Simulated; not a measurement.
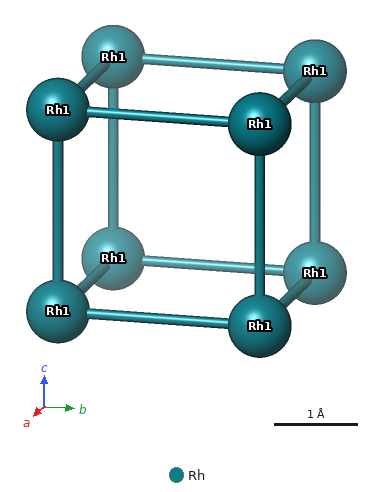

**Figure 1.** The structure (ball-and-stick view of the cell of the calculation, seen slightly off an axis; atoms are numbered from 1 in the order of the input). An atom can appear more than once, as a periodic image.

## Single-point calculation of Rh

The run: single-point calculation of Rh (Pm-3m, 1 atom in the cell). Method and program: DFT, r2SCAN, all-electron LAPW.

The run did not end well. Figures and captions count atoms from 1; the log counts them from 0 in places.

Input
```yaml
crystal:
  lattice:
    - [2.5361034544, 0.0, 0.0]
    - [0.0, 2.5361034544, 0.0]
    - [0.0, 0.0, 2.5361034544]
  atoms:
    - { symbol: Rh, position: [0.0, 0.0, 0.0] }
kpoints:
  mp_grid: { grid: [14, 14, 14] }
  band_path:
    path:
      - [0.0, 0.0, 0.0]
      - [0.0, 0.5, 0.0]
      - [0.5, 0.5, 0.0]
      - [0.0, 0.0, 0.0]
      - [0.5, 0.5, 0.5]
      - [0.0, 0.5, 0.0]
      - [0.5, 0.5, 0.5]
      - [0.5, 0.5, 0.0]
    npoints: 5
scf:
  occupations: { method: fermi_dirac, width: 0.08 }
  lower_state_search: full
hamiltonian:
  xc: r2scan
  pseudopotentials: { kind: all_electron, lapw: { basis_error: 0.0005 } }
output:
  forces: true
  stress: true
  eigenvalues: true
basis:
  xc_grid: 4
```

Run on 1 thread of Arm Neoverse V1, 24 GiB of memory available, shared host.

Command:
```bash
dft run input.yaml --threads 1 --pin off --max-ram 2048MiB --backend cpu --events-out ev --progress --plain --runs-dir out
```

The program's output
```
LAPW: plane waves up to 9.405 Å⁻¹, error target 5.0e-4 eV per atom; small_component_spin mean_spin; Rh in spheres of 1.268 Å, 33 of its electrons in bands, Dirac shells [] (how accurate: hamiltonian.pseudopotentials.lapw.basis_error, Limitations)
the run goes by scf.lower_state_search full: where its kind and settings allow, a search for a lower-energy state can add stability tests and further SCF calculations, which can take many times as long as the SCF (see the manual's entry of the key); standard usually adds fewer, off none
Engine: dft, aarch64-unknown-linux-gnu
Pseudopotentials: kind: all_electron
Pseudopotential: Rh, LAPW, valence charge 33, lapw/all_electron/scalar/gaussian/Rh, Koelling and Harmon's equation, gaussian nucleus
Functional definition: r2SCAN
  parameter k0 = 0.174
  parameter k1 = 0.065
  parameter a1 = 4.9479
  exchange = r2scan_x(k0 = k0, k1 = k1, a1 = a1)
  correlation = r2scan_c
Crystal: 1 atoms, lattice volume = 16.312 Å³
Basis set: ecut = 337.0273610238687 eV, 251 PW (Γ), exchange–correlation at level 4
Bands: 21, of which v1, the nominal top of the filled ones, is band 17 counted from 1 (16 counted from 0)
Symmetry: 48 space group operations
Space group: Pm-3m (ITA 221), of the structure as read, at distance tolerance 2.5e-5 Å
k-points: 120 of 2744
Non-local potential: Rh, projectors of the file, none
Initial density: superposition of atomic densities (chi_scale 0.1, normalization cell)
Initial wavefunctions: plane waves of lowest kinetic energy (no species holds an atomic orbital)
Functional: x = r2scan, c = r2scan; τ floored in thin density (d = 2e-4 eV/Å³)
iter 1 solved again at ethr=2.47e-4 eV; its pass at ethr=1.00e-1 eV (dr2=8.14e-2 eV) is discarded
SCF iter   1: F=—  HF=-130205.265461 eV  |F-HF|=—  |Δ(HF+E_count)|=         —  Δρ=2.57e-2  dr2=8.22e-2  dr2_τ=4.00e-1  ethr=2.47e-4  ⟨swp⟩=3.0  Hψ=16171  notcnv=0
preconditioner: auto → LDOS  [metal: Δε(μ)=0.039 eV  Ē_g=12.979 eV  σ=0.080 eV  W_gap=0.12  n_scr=6 (ndim 8)  ℏωp=27.6 eV  f_vac=0.036  D(μ)=1.55/eV (n_scr^D=18)  β→1.0]
iter 2 solved again at ethr=6.93e-6 eV; its pass at ethr=2.47e-4 eV (dr2=2.29e-3 eV) is discarded
SCF iter   2: F=—  HF=-130205.146772 eV  |F-HF|=—  |Δ(HF+E_count)|=   1.19e-1  Δρ=6.07e-3  dr2=2.29e-3  dr2_τ=1.95e0  ethr=6.93e-6  ⟨swp⟩=2.0  Hψ=13164  notcnv=0
SCF iter   3: F=—  HF=-130205.108081 eV  |F-HF|=—  |Δ(HF+E_count)|=   3.87e-2  Δρ=4.24e-3  dr2=1.80e-3  dr2_τ=2.11e-2  ethr=6.93e-6  ⟨swp⟩=3.0  Hψ=8462  notcnv=0
SCF iter   4: F=—  HF=-130205.108140 eV  |F-HF|=—  |Δ(HF+E_count)|=         —  Δρ=9.89e-4  dr2=1.23e-4  dr2_τ=1.19e-3  ethr=5.45e-6  ⟨swp⟩=2.8  Hψ=7378  notcnv=0
the basis was enlarged: its passes take 3.1 MiB over the memory plan, 1 of 1 planned eigensolver slots
SCF iter   5: F=—  HF=-130205.108172 eV  |F-HF|=—  |Δ(HF+E_count)|=   3.19e-5  Δρ=1.45e-4  dr2=3.83e-6  dr2_τ=4.11e-6  ethr=3.73e-7  ⟨swp⟩=3.0  Hψ=7630  notcnv=0
SCF iter   6: F=-130205.108173 eV  HF=-130205.108173 eV  |F-HF|=8.38e-8  |Δ(HF+E_count)|=   8.35e-7  Δρ=1.91e-5  dr2=1.81e-8  dr2_τ=2.54e-7  ethr=1.16e-8  ⟨swp⟩=3.0  Hψ=7593  notcnv=0
SCF iter   7: F=-130205.108173 eV  HF=-130205.108173 eV  |F-HF|=1.57e-9  |Δ(HF+E_count)|=   1.05e-7  Δρ=2.37e-6  dr2=2.62e-10  dr2_τ=1.03e-11  ethr=5.48e-11  ⟨swp⟩=3.0  Hψ=7950  notcnv=0
SCF 1 converged in 7 iterations: F = -130205.108173 eV  dr2 = 2.62e-10
```

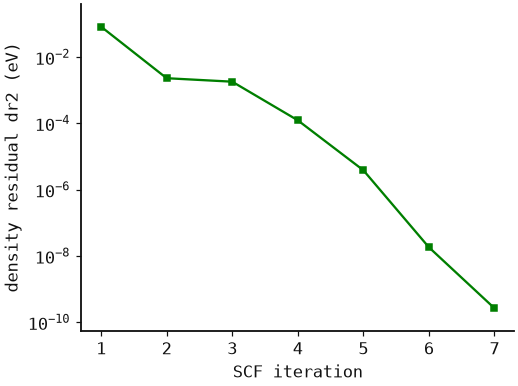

**Figure 2.** Convergence of the self-consistent field: density residual dr2 against the SCF iteration. The run ended after 7 iterations.

```
NSCF: frozen V_eff on 36 k-points
Symmetry: 1 space group operations
k-points: 1376 of 2744 (time reversal used)
Initial density: read from a saved state, or passed on in memory by an earlier SCF of this step, an earlier step, the calling program or the single point that the run made first
```

Outcome

- outcome: stopped at the time limit
- space group (tolerance 0.01 Å): Pm-3m (221)
- wall time: 2.2 min
- peak memory: 1.4 GiB

What went wrong

Settings chosen away from the usual ones: basis.xc_grid = 4, scf.lower_state_search = "full". The run was cut off by its time limit, so the output is incomplete.
